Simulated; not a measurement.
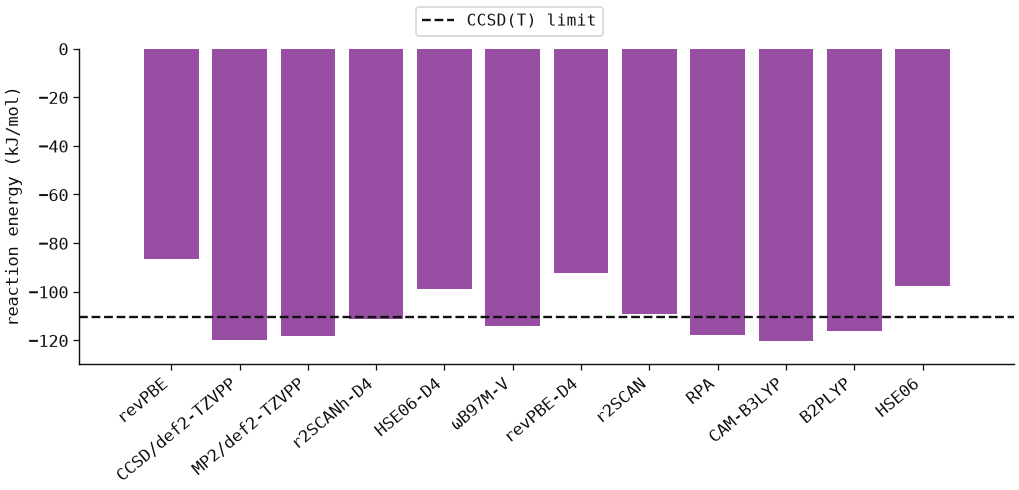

Electronic reaction energy of SnSiH₅F (F[SiH2][SnH3]) + SiH₃OF (O[SiH2]F) → Si₂H₄OF₂ (F[SiH2]O[SiH2]F) + SnH₄ ([SnH4]) (SMILES in brackets) at several levels (functionals in def2-TZVPP unless a basis is named), isolated molecules at PBE0-D4 triple-zeta geometries, minima by their frequencies, no zero-point or thermal terms. The line is frozen-core CCSD(T) at the basis limit (MP2 extrapolated from triple and quadruple zeta, plus CCSD(T) less MP2 in a smaller set). RPA and B2PLYP hold a correlation term that converges slowly with the basis, so part of the distance to the limit is basis error. No dispersion term is added to revPBE, r2SCAN, CAM-B3LYP, B2PLYP and HSE06. The distance of CCSD/def2-TZVPP and MP2/def2-TZVPP to the limit includes basis error. Core potentials past Kr. The limit lies 6.6 kJ/mol from CCSD(T)/def2-TZVPP, so the line itself is uncertain by a part of that.

Q: What do zero-point energy and temperature add?

A: Zero-point change −5.9 kJ/mol; at 298.15 K and 1 bar the CCSD(T) limit plus thermal terms gives an enthalpy of reaction of −116.5 and a free energy of −109.7 kJ/mol (harmonic PBE0-D4 modes, ideal gas).

Q: Give the values.

A:
```tsv
level	kJ/mol	less CCSD(T) limit
revPBE	−86.6	23.9
CCSD/def2-TZVPP	−120.1	−9.6
MP2/def2-TZVPP	−118.2	−7.7
r2SCANh-D4	−111.2	−0.7
HSE06-D4	−98.7	11.8
ωB97M-V	−114.3	−3.8
revPBE-D4	−92.3	18.2
r2SCAN	−109.3	1.2
RPA	−117.7	−7.2
CAM-B3LYP	−120.3	−9.8
B2PLYP	−116.2	−5.7
HSE06	−97.8	12.7
CCSD(T) limit	−110.5	0.0
```

Known limits of this run: outer-core shells are correlated without core-valence functions, which makes the correlated values less sure; spin-orbit coupling is left out, and with Sn it can shift these values; one conformer of each flexible molecule.
